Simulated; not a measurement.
# Ge3PS4: one candidate structure, part 2 of 3

Aim: relax Ge3PS4 from this start, Tl3VS4 type (I-43m, No. 217), and see where it ends.

DFT PBE, scalar-relativistic, plane waves, PAW.

**3. The relaxation**

File input.yaml:

```yaml
crystal:
  lattice:
    - [-3.5656621343, 3.5656621343, 3.5656621343]
    - [3.5656621343, -3.5656621343, 3.5656621343]
    - [3.5656621343, 3.5656621343, -3.5656621343]
  atoms:
    - { symbol: Ge, position: [0.0, 0.5, 0.5] }
    - { symbol: Ge, position: [0.5, 0.0, 0.5] }
    - { symbol: Ge, position: [0.5, 0.5, 0.0] }
    - { symbol: P, position: [0.0, 0.0, 0.0] }
    - { symbol: S, position: [0.334, 0.334, 0.334] }
    - { symbol: S, position: [0.666, 0.0, 0.0] }
    - { symbol: S, position: [0.0, 0.0, 0.666] }
    - { symbol: S, position: [0.0, 0.666, 0.0] }
basis:
  ecutwfc: 420
kpoints:
  mp_grid: { grid: [8, 8, 8] }
hamiltonian:
  xc: pbe
scf:
  occupations: { method: gaussian, width: 0.1 }
output:
  forces: true
  stress: true
  eigenvalues: true
relax:
  adjacent_minimum: "off"
  f_tol: 0.01
  max_steps: 80
  cell: { stress_tol: 0.05 }
```

On the command line:

```bash
$ dft run input.yaml --threads 1 --pin off --max-ram 2560MiB --backend cpu --events-out ev --progress --plain --runs-dir out
```

Log:

```text
Warning: RAYON_NUM_THREADS=1 ignored (pool sized by the plan → 1); use --threads N
Engine: dft, x86_64-unknown-linux-gnu
Pseudopotentials: kind: paw
Pseudopotential: Ge, paw, valence charge 14, recommended cutoff 420 eV (normal), Ge.paw
Pseudopotential: P, paw, valence charge 5, recommended cutoff 420 eV (normal), P.paw
Pseudopotential: S, paw, valence charge 6, recommended cutoff 420 eV (normal), S.paw
Functional definition: PBE
  parameter kappa = 0.804
  parameter beta = 0.06672455060314922
  exchange = pbe_x(kappa = kappa, mu = beta*pi^2/3)
  correlation = pbe_c(beta = beta)
Crystal: 8 atoms, lattice volume = 181.335 Å³
Basis set: ecut = 420 eV, 3559 PW (Γ), exchange–correlation on 90×90×90 points (8 copies of the dense FFT grid, shifted against one another)
Bands: 44, of which v1, the nominal top of the filled ones, is band 36 counted from 1 (35 counted from 0)
Symmetry: 24 space group operations
Space group: I-43m (ITA 217), of the structure as read, at distance tolerance 5.7e-5 Å
k-points: 29 of 512 (time reversal used)
Non-local potential: Ge, projectors of the file, l = 0: 2, l = 1: 2, l = 2: 3, l = 3: 1
Non-local potential: P, projectors of the file, l = 0: 2, l = 1: 2, l = 2: 2
Non-local potential: S, projectors of the file, l = 0: 2, l = 1: 2, l = 2: 2
PAW form: soft (Blöchl's): semilocal exchange-correlation on the pseudo side does not see the compensation charge
PAW one-centre angular grid: Ge, 590 points (default); XC on 64 Gauss nodes
PAW one-centre angular grid: P, 110 points (default); XC on 64 Gauss nodes
PAW one-centre angular grid: S, 110 points (default); XC on 64 Gauss nodes
Initial density: superposition of atomic densities (neutral atoms: chi_scale 0, normalization atom), corrected by the library's trained network
Initial wavefunctions: pseudopotential atomic-orbital guess
Functional: x = pbe(κ = 0.804, μ = 0.2195149727645171), c = pbe(β = 0.06672455060314922)
SCF iter   1: F=—  HF=-17247.353913 eV  |F-HF|=—  |Δ(HF+E_count)|=         —  Δρ=1.86e-3  dr2=9.19e-3  ethr=1.77e-3  ⟨swp⟩=9.3  Hψ=5733  notcnv=0
preconditioner: auto → Kerker (q_TF=auto, 2.334 Å⁻¹)  [metal: Δε(μ)=0.022 eV  Ē_g=8.527 eV  σ=0.100 eV  W_gap=0.12  n_scr=42 (ndim 8)  ℏωp=17.7 eV  f_vac=0.000  D(μ)=3.58/eV (n_scr^D=18)]
SCF iter   2: F=—  HF=-17247.349384 eV  |F-HF|=—  |Δ(HF+E_count)|=   4.53e-3  Δρ=1.12e-3  dr2=4.58e-3  ethr=1.29e-5  ⟨swp⟩=2.8  Hψ=2102  notcnv=0  defer=1
SCF iter   3: F=—  HF=-17247.349728 eV  |F-HF|=—  |Δ(HF+E_count)|=   3.44e-4  Δρ=3.70e-4  dr2=5.54e-4  ethr=6.45e-6  ⟨swp⟩=2.0  Hψ=1685  notcnv=0  defer=1
SCF iter   4: F=—  HF=-17247.349626 eV  |F-HF|=—  |Δ(HF+E_count)|=   1.03e-4  Δρ=9.86e-5  dr2=1.80e-5  ethr=7.81e-7  ⟨swp⟩=2.2  Hψ=1674  notcnv=0  defer=1
SCF iter   5: F=—  HF=-17247.349729 eV  |F-HF|=—  |Δ(HF+E_count)|=   1.03e-4  Δρ=2.62e-5  dr2=2.21e-6  ethr=2.54e-8  ⟨swp⟩=2.2  Hψ=1775  notcnv=0  defer=1
SCF iter   6: F=—  HF=-17247.349729 eV  |F-HF|=—  |Δ(HF+E_count)|=   4.46e-7  Δρ=6.82e-6  dr2=8.08e-8  ethr=1.41e-10  ⟨swp⟩=9.7  Hψ=6983  notcnv=0
SCF iter   7: F=-17247.349729 eV  HF=-17247.349729 eV  |F-HF|=1.87e-8  |Δ(HF+E_count)|=   2.13e-8  Δρ=3.00e-6  dr2=3.60e-8  ethr=1.14e-10  ⟨swp⟩=4.3  Hψ=3935  notcnv=0
SCF 1 converged in 7 iterations: F = -17247.349729 eV  dr2 = 3.60e-8
relax step   1: F+E_penalty+E_count = -17247.34972917 eV  Δ(F+E_penalty+E_count) = +0.000e0 eV  max|allowed force component| = 8.037e-2 eV/Å  Δτ_max = 0.0000 Å  P = -2.186 GPa  Ω = 181.335 Å³  (7 SCF iters, dr2 threshold 1.00e-7 eV, accepted)
Crystal: 8 atoms, lattice volume = 167.418 Å³
Basis set: ecut = 420 eV, 3319 PW (Γ), exchange–correlation on 90×90×90 points (8 copies of the dense FFT grid, shifted against one another)
Initial density: handed on by an earlier stage of this run
Initial wavefunctions: those handed on with the density
iter 1 solved again at ethr=4.18e-5 eV; its pass at ethr=3.10e-3 eV (dr2=2.97e-2 eV) is discarded
SCF iter   1: F=—  HF=-17247.485793 eV  |F-HF|=—  |Δ(HF+E_count)|=         —  Δρ=3.94e-3  dr2=2.95e-2  ethr=4.18e-5  ⟨swp⟩=2.0  Hψ=6737  notcnv=0
preconditioner: auto → Kerker (q_TF=auto, 2.365 Å⁻¹)  [metal: Δε(μ)=0.052 eV  Ē_g=8.751 eV  σ=0.100 eV  W_gap=0.29  n_scr=42 (ndim 8)  ℏωp=18.4 eV  f_vac=0.000  D(μ)=4.25/eV (n_scr^D=18)]
SCF iter   2: F=—  HF=-17247.481227 eV  |F-HF|=—  |Δ(HF+E_count)|=   4.57e-3  Δρ=2.19e-3  dr2=9.92e-3  ethr=4.15e-5  ⟨swp⟩=1.1  Hψ=1280  notcnv=0
SCF iter   3: F=—  HF=-17247.479040 eV  |F-HF|=—  |Δ(HF+E_count)|=   2.19e-3  Δρ=4.56e-4  dr2=6.05e-4  ethr=1.40e-5  ⟨swp⟩=2.2  Hψ=1650  notcnv=0
SCF iter   4: F=—  HF=-17247.478930 eV  |F-HF|=—  |Δ(HF+E_count)|=   1.09e-4  Δρ=2.28e-4  dr2=1.36e-4  ethr=8.52e-7  ⟨swp⟩=2.0  Hψ=2283  notcnv=0
SCF iter   5: F=—  HF=-17247.478947 eV  |F-HF|=—  |Δ(HF+E_count)|=   1.72e-5  Δρ=6.41e-5  dr2=1.01e-5  ethr=1.91e-7  ⟨swp⟩=2.0  Hψ=2284  notcnv=0
SCF iter   6: F=-17247.478955 eV  HF=-17247.478955 eV  |F-HF|=3.21e-7  |Δ(HF+E_count)|=   7.34e-6  Δρ=1.80e-5  dr2=6.70e-7  ethr=1.13e-9  ⟨swp⟩=6.4  Hψ=6456  notcnv=0
SCF 2 converged in 6 iterations: F = -17247.478955 eV  dr2 = 6.70e-7
relax step   2: F+E_penalty+E_count = -17247.47895490 eV  Δ(F+E_penalty+E_count) = -1.292e-1 eV  max|allowed force component| = 7.344e-2 eV/Å  Δτ_max = 0.0577 Å  P = +0.098 GPa  Ω = 167.418 Å³  energy of the carried Pulay correction = +1.258e-3 eV  (6 SCF iters, dr2 threshold 8.00e-7 eV, accepted)
Crystal: 8 atoms, lattice volume = 166.119 Å³
Basis set: ecut = 420 eV, 3151 PW (Γ), exchange–correlation on 90×90×90 points (8 copies of the dense FFT grid, shifted against one another)
iter 1 solved again at ethr=1.27e-6 eV; its pass at ethr=3.10e-3 eV (dr2=9.03e-4 eV) is discarded
SCF iter   1: F=—  HF=-17247.482349 eV  |F-HF|=—  |Δ(HF+E_count)|=         —  Δρ=6.89e-4  dr2=1.03e-3  ethr=1.27e-6  ⟨swp⟩=3.3  Hψ=6118  notcnv=0
preconditioner: auto → Kerker (q_TF=auto, 2.368 Å⁻¹)  [metal: Δε(μ)=0.057 eV  Ē_g=8.777 eV  σ=0.100 eV  W_gap=0.31  n_scr=42 (ndim 8)  ℏωp=18.4 eV  f_vac=0.000  D(μ)=4.31/eV (n_scr^D=18)]
SCF iter   2: F=—  HF=-17247.482190 eV  |F-HF|=—  |Δ(HF+E_count)|=   1.59e-4  Δρ=3.63e-4  dr2=2.75e-4  ethr=1.27e-6  ⟨swp⟩=1.5  Hψ=1378  notcnv=0
SCF iter   3: F=—  HF=-17247.482190 eV  |F-HF|=—  |Δ(HF+E_count)|=   1.36e-7  Δρ=5.73e-5  dr2=5.26e-6  ethr=3.87e-7  ⟨swp⟩=2.0  Hψ=1681  notcnv=0
SCF iter   4: F=—  HF=-17247.482189 eV  |F-HF|=—  |Δ(HF+E_count)|=   8.02e-7  Δρ=2.71e-5  dr2=1.38e-6  ethr=7.41e-9  ⟨swp⟩=2.1  Hψ=2294  notcnv=0
SCF iter   5: F=-17247.482189 eV  HF=-17247.482189 eV  |F-HF|=4.76e-9  |Δ(HF+E_count)|=   5.27e-8  Δρ=9.52e-6  dr2=2.62e-7  ethr=4.75e-10  ⟨swp⟩=4.9  Hψ=5893  notcnv=0
SCF 3 converged in 5 iterations: F = -17247.482189 eV  dr2 = 2.62e-7
relax step   3: F+E_penalty+E_count = -17247.48218926 eV  Δ(F+E_penalty+E_count) = -3.234e-3 eV  max|allowed force component| = 2.560e-2 eV/Å  Δτ_max = 0.0122 Å  P = +0.135 GPa  Ω = 166.119 Å³  energy of the carried Pulay correction = +1.380e-3 eV  (5 SCF iters, dr2 threshold 3.37e-7 eV, accepted)
Crystal: 8 atoms, lattice volume = 166.238 Å³
iter 1 solved again at ethr=1.42e-7 eV; its pass at ethr=3.10e-3 eV (dr2=1.01e-4 eV) is discarded
SCF iter   1: F=—  HF=-17247.482464 eV  |F-HF|=—  |Δ(HF+E_count)|=         —  Δρ=2.24e-4  dr2=1.19e-4  ethr=1.42e-7  ⟨swp⟩=3.0  Hψ=5519  notcnv=0
preconditioner: auto → Kerker (q_TF=auto, 2.368 Å⁻¹)  [metal: Δε(μ)=0.058 eV  Ē_g=8.768 eV  σ=0.100 eV  W_gap=0.31  n_scr=42 (ndim 8)  ℏωp=18.4 eV  f_vac=0.000  D(μ)=4.33/eV (n_scr^D=18)]
SCF iter   2: F=—  HF=-17247.482443 eV  |F-HF|=—  |Δ(HF+E_count)|=   2.02e-5  Δρ=1.19e-4  dr2=2.85e-5  ethr=1.42e-7  ⟨swp⟩=2.0  Hψ=1514  notcnv=0
SCF iter   3: F=—  HF=-17247.482483 eV  |F-HF|=—  |Δ(HF+E_count)|=   3.97e-5  Δρ=2.00e-5  dr2=7.50e-7  ethr=4.01e-8  ⟨swp⟩=2.0  Hψ=1667  notcnv=0
SCF iter   4: F=—  HF=-17247.482483 eV  |F-HF|=—  |Δ(HF+E_count)|=   8.31e-8  Δρ=5.48e-6  dr2=7.70e-8  ethr=1.06e-9  ⟨swp⟩=2.0  Hψ=1870  notcnv=0
SCF iter   5: F=-17247.482483 eV  HF=-17247.482483 eV  |F-HF|=2.02e-9  |Δ(HF+E_count)|=   8.81e-9  Δρ=1.87e-6  dr2=7.95e-9  ethr=6.45e-11  ⟨swp⟩=6.6  Hψ=5134  notcnv=0
SCF 4 converged in 5 iterations: F = -17247.482483 eV  dr2 = 7.95e-9
relax step   4: F+E_penalty+E_count = -17247.48248296 eV  Δ(F+E_penalty+E_count) = -2.937e-4 eV  max|allowed force component| = 1.115e-3 eV/Å  Δτ_max = 0.0032 Å  P = -0.021 GPa  Ω = 166.238 Å³  energy of the carried Pulay correction = +1.369e-3 eV  (5 SCF iters, dr2 threshold 4.58e-8 eV, accepted)
Initial wavefunctions: pseudopotential atomic-orbital guess (no wavefunctions were taken with the density)
iter 1 solved again at ethr=7.48e-7 eV; its pass at ethr=3.10e-3 eV (dr2=5.31e-4 eV) is discarded
SCF iter   1: F=—  HF=-17247.481085 eV  |F-HF|=—  |Δ(HF+E_count)|=         —  Δρ=3.44e-5  dr2=3.82e-7  ethr=7.48e-7  ⟨swp⟩=4.3  Hψ=9292  notcnv=0
eigensolver tolerance schedule: the retry pair's looser diagonalisation over-reported the residual by 1389.71 of it (diagonalisation noise at 0.50 of the residual, at the tolerance the schedule requests for it); recorded, not acted on — ethr = c·dr2/N_el stays at c = 1.0e-1
preconditioner: auto → Kerker (q_TF=auto, 2.368 Å⁻¹)  [metal: Δε(μ)=0.057 eV  Ē_g=8.769 eV  σ=0.100 eV  W_gap=0.31  n_scr=42 (ndim 8)  ℏωp=18.4 eV  f_vac=0.000  D(μ)=4.33/eV (n_scr^D=18)]
SCF iter   2: F=—  HF=-17247.481134 eV  |F-HF|=—  |Δ(HF+E_count)|=   4.84e-5  Δρ=3.26e-5  dr2=8.21e-7  ethr=5.38e-10  ⟨swp⟩=3.0  Hψ=2706  notcnv=0
SCF iter   3: F=—  HF=-17247.481134 eV  |F-HF|=—  |Δ(HF+E_count)|=   3.94e-7  Δρ=1.31e-5  dr2=1.42e-7  ethr=5.38e-10  ⟨swp⟩=2.9  Hψ=2530  notcnv=0
SCF iter   4: F=—  HF=-17247.481134 eV  |F-HF|=—  |Δ(HF+E_count)|=   2.29e-8  Δρ=1.56e-6  dr2=3.92e-9  ethr=2.00e-10  ⟨swp⟩=3.0  Hψ=2538  notcnv=0
SCF iter   5: F=—  HF=-17247.481134 eV  |F-HF|=—  |Δ(HF+E_count)|=   2.79e-9  Δρ=2.62e-7  dr2=1.63e-10  ethr=5.52e-12  ⟨swp⟩=2.0  Hψ=2334  notcnv=0
SCF iter   6: F=-17247.481134 eV  HF=-17247.481134 eV  |F-HF|=1.09e-11  |Δ(HF+E_count)|=  1.82e-11  Δρ=8.48e-8  dr2=1.87e-11  ethr=1.00e-12  ⟨swp⟩=6.7  Hψ=5065  notcnv=0
SCF 5 converged in 6 iterations: F = -17247.481134 eV  dr2 = 1.87e-11
relax step   5: F+E_penalty+E_count = -17247.48113394 eV  Δ(F+E_penalty+E_count) = +1.349e-3 eV  max|allowed force component| = 1.060e-3 eV/Å  Δτ_max = 0.0000 Å  P = -0.020 GPa  Ω = 166.238 Å³  stress off target by 1.96e-2 GPa  SCF on the basis re-selected at this cell (its energy is not comparable with the rows above)  (6 SCF iters)
basis re-selected at this cell: Δ(F+E_penalty+E_count) = +1.349e-3 eV, ΔP = +0.001 GPa vs the last step (what re-selecting the basis moved, of the pressure what is left beyond the Pulay correction that the steps carried, after the strain that the cell walked since its last selection, with what the two solves' SCF thresholds leave and, on support functions, any second-order correction that the steps lacked; it is no measure of the basis error at this ecutwfc). This SCF's stress stands 1.96e-2 GPa from its target on what of the cell is left free (relax.cell.stress_tol is 5.00e-2 GPa) and its largest allowed force component is 1.06e-3 eV/Å (relax.f_tol is 1.00e-2 eV/Å): within both
SCF converged after 6 iterations
Free energy (F): -17247.481134 eV
Harris-Foulkes:  -17247.481134 eV  (|F-HF|=1.09e-11)
Internal energy: -17247.459490 eV  (E = F + TS)
E sigma→0 (E₀):  -17247.470312 eV
Entropy (-TS):   -0.021644 eV (-2.706 meV/atom)
Fermi energy:    8.095374 eV
--- Per-component energies (eV) ---
  E_band       = -472.912534
  E_kinetic    = 822.833494
  E_local      = -7984.680795  (includes V_loc(G=0)·N_el)
  E_nonlocal   = 1386.209401
  E_hartree    = 3417.105521
  E_xc         = -673.618934
  E_vxc        = -599.536965  (∫ρ·V_xc dr)
  E_paw        = -9011.257356  (= ΣΔE_a)
  E_vpaw       = -931.949527  (= ΣTr[D̂ρ^β])
  E_aug_tail   = 0.000681  (compensation charges beyond the density's cutoff)
  E_ewald      = -5204.051502
  E_smearing   = -0.021644  (= −TS)
  E_closure    = 0.000000  (closes the sum)
  Σ components = -17247.481134   (vs F -17247.481134, Δ=0.00e0)
--- Forces (eV/Å), atoms counted from 1 ---
  atom   1  Ge     0.00000000    -0.00000000     0.00000000
  atom   2  Ge    -0.00000000    -0.00000000    -0.00000000
  atom   3  Ge    -0.00000000    -0.00000000    -0.00000000
  atom   4  P     -0.00000000    -0.00000000     0.00000000
  atom   5  S     -0.00106024    -0.00106024    -0.00106024
  atom   6  S     -0.00106024     0.00106024     0.00106024
  atom   7  S      0.00106024     0.00106024    -0.00106024
  atom   8  S      0.00106024    -0.00106024     0.00106024
  max |Σ_I F_I| component: 7.57e-17 eV/Å
--- Stress (GPa, compression-positive) ---
       -0.019584       0.000000      -0.000000
        0.000000      -0.019584      -0.000000
       -0.000000      -0.000000      -0.019584
  P = ⅓ Tr σ = -0.0196 GPa (-0.196 kbar)
--- Band table (eV; the first three rows and the last of 29) ---
  k-point 0: bands = ["-17.3047", "-17.2979", "-17.2979", "-17.2843", "-17.2843", "-17.2843", "-17.2815", "-17.2815", "-17.2815", "-17.2431", "-17.2431", "-17.2365", "-17.2365", "-17.2365", "-17.2204", "-9.0128", "-5.9128", "-5.9128", "-5.9128", "-2.9104", "0.0098", "0.0098", "0.9885", "0.9885", "0.9885", "1.3751", "2.9900", "2.9900", "2.9900", "4.3801", "4.3801", "4.3801", "5.6967", "5.6967", "9.7592", "9.7592", "9.7592", "9.8214", "9.8214", "9.8214", "9.9600", "10.6644", "10.6644", "10.6644"]
  k-point 1: bands = ["-17.3044", "-17.2980", "-17.2978", "-17.2842", "-17.2842", "-17.2841", "-17.2816", "-17.2816", "-17.2815", "-17.2432", "-17.2424", "-17.2366", "-17.2365", "-17.2365", "-17.2212", "-8.9862", "-5.9814", "-5.9355", "-5.9204", "-2.8043", "-0.1390", "-0.0342", "1.0084", "1.0190", "1.1046", "1.1704", "3.1282", "3.1723", "3.3437", "4.1166", "4.3502", "4.4760", "5.7371", "5.7761", "9.3030", "9.4353", "9.5039", "9.5694", "9.7198", "9.8473", "9.9924", "10.4413", "10.7655", "11.1034"]
  k-point 2: bands = ["-17.3036", "-17.2984", "-17.2977", "-17.2838", "-17.2837", "-17.2837", "-17.2818", "-17.2818", "-17.2817", "-17.2434", "-17.2406", "-17.2367", "-17.2367", "-17.2365", "-17.2235", "-8.9183", "-6.1438", "-5.9888", "-5.9387", "-2.5308", "-0.4242", "-0.1396", "0.5921", "1.1423", "1.1786", "1.4706", "3.4924", "3.5712", "3.6498", "4.0181", "4.3471", "4.6668", "5.6989", "5.8337", "8.5983", "8.7167", "9.0264", "9.2473", "9.2714", "9.8349", "10.1445", "10.5847", "10.7676", "11.3986"]
  k-point 28: bands = ["-17.3020", "-17.3020", "-17.2960", "-17.2832", "-17.2832", "-17.2832", "-17.2822", "-17.2822", "-17.2822", "-17.2517", "-17.2364", "-17.2364", "-17.2364", "-17.2279", "-17.2279", "-8.6889", "-6.2131", "-6.2131", "-6.2131", "-1.5638", "-1.5638", "-1.4496", "1.5493", "1.8079", "1.8079", "1.8079", "3.3418", "3.3418", "3.3418", "5.6628", "5.6628", "5.6628", "6.3313", "6.3313", "7.0868", "7.0868", "7.0868", "9.0961", "9.5558", "9.5558", "9.5558", "10.6805", "10.6805", "10.6805"]
--- Relaxed structure (4 steps of the walk, 4 accepted, 1 SCFs on fresh bases) ---
  F+E_penalty+E_count = -17247.48113394 eV   max|allowed force component| = 1.060e-3 eV/Å   (the final SCF, on the basis selected at the relaxed cell)
  cell:  # Å, volume = 166.2377 Å³
    - [-3.4638292249614775, 3.4638292249614775, 3.4638292249614775]
    - [3.4638292249614775, -3.4638292249614775, 3.4638292249614775]
    - [3.4638292249614775, 3.4638292249614775, -3.4638292249614775]
  atoms:
    - { symbol: Ge, position: [3.1927093432627424e-19, 0.49999999999999994, 0.49999999999999994] }
    - { symbol: Ge, position: [0.49999999999999994, 3.6488106780145625e-19, 0.49999999999999994] }
    - { symbol: Ge, position: [0.49999999999999994, 0.49999999999999994, -6.081351130024446e-20] }
    - { symbol: P, position: [3.192709343262745e-19, 3.6488106780145717e-19, -6.081351130024255e-20] }
    - { symbol: S, position: [0.3458398093848878, 0.3458398093848878, 0.3458398093848878] }
    - { symbol: S, position: [0.6541601906151121, 0.0, 0.0] }
    - { symbol: S, position: [0.0, 0.0, 0.6541601906151121] }
    - { symbol: S, position: [0.0, 0.6541601906151121, 0.0] }
```

Run time: 80 s. Hardware: 1 thread of Intel Xeon Platinum 8488C (Sapphire Rapids), shared host; peak memory 0.54 GiB.

The steps of the relaxation:

| step | E - E(step 1) (eV/cell) | largest force component (eV/Å) | pressure (GPa) | volume (Å³) |
| --- | --- | --- | --- | --- |
| 1 | 0.0000 | 0.0804 | -2.19 | 181.33 |
| 2 | -0.1292 | 0.0734 | 0.10 | 167.42 |
| 3 | -0.1325 | 0.0256 | 0.14 | 166.12 |
| 4 | -0.1328 | 0.0011 | -0.02 | 166.24 |
| 5 | -0.1314 | 0.0011 | -0.02 | 166.24 |

Step 1 is the start. Step 5 repeats the geometry before it on a plane-wave basis chosen anew for that cell, so its energy need not be comparable with the rows above.

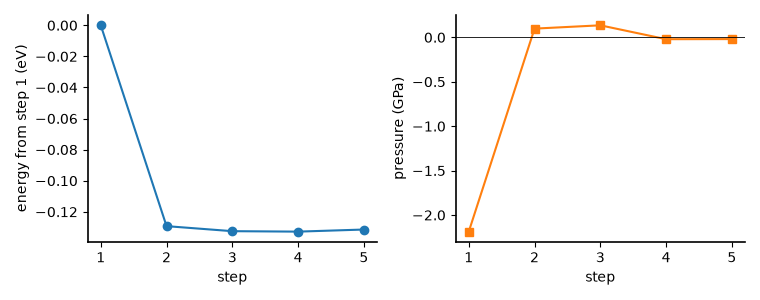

Energy and pressure along the relaxation.

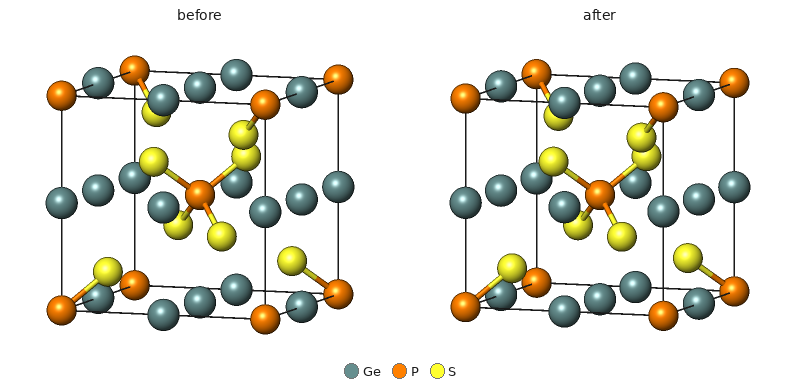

Before and after, at one scale.

Lengths and angles in the start's conventional setting:

|  | before | after | change |
| --- | --- | --- | --- |
| a (Å) | 7.131 | 6.928 | -2.9 % |
| b (Å) | 7.131 | 6.928 | -2.9 % |
| c (Å) | 7.131 | 6.928 | -2.9 % |
| volume (Å³/atom) | 22.67 | 20.78 | -8.3 % |
| shortest distance (Å) | 2.063 | 2.075 | +0.6 % |
| space group (0.01 Å) | I-43m | I-43m | same |

Forces and stress were held to the start's 24 operations: a distortion of lower symmetry was not tested.

(Continued in part 3 of 3.)
